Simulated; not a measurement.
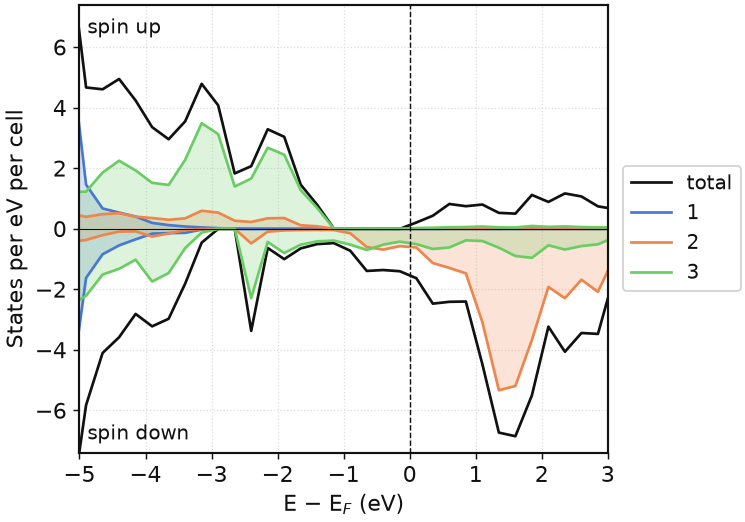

Density of states. Energies are counted from the Fermi level. The partial curves are projected on Löwdin-orthogonalised atomic shells. Spin-down states are drawn negative.

The material is LuAl$_{2}$Fe$_{2}$N$_{2}$O$_{4}$ (interface cell), 11 atoms in the cell, cell charge +1 e; a = 3.24 Å, b = 3.31 Å, c = 14.68 Å, α = 89.25°, β = 92.24°, γ = 123.33°.

Level of theory: DFT with r2SCAN, PAW plane waves, U = 3.56 eV, J = 0.59 eV on Fe d, spin-polarised, 7×6×2 k mesh, Fermi-Dirac smearing of 0.1 eV.

Assign each number in the legend. The candidates: Fe 3d, Lu 4f, O 2p.

1 is Lu 4f; 2 is Fe 3d; 3 is O 2p.

What is the density of states at the Fermi level?

It is a metal. The density of states at the Fermi level is about 1.6 per eV and cell (mean within 0.25 eV), or 0.15 per atom.

The cell carries a charge of +1 e on a uniform background. Spin-orbit coupling is left out, which matters for Lu.

Run time: the run behind this (11 atoms in its input) needed 2.4 min of wall time on 2 threads (processor not recorded). The program was a development build.
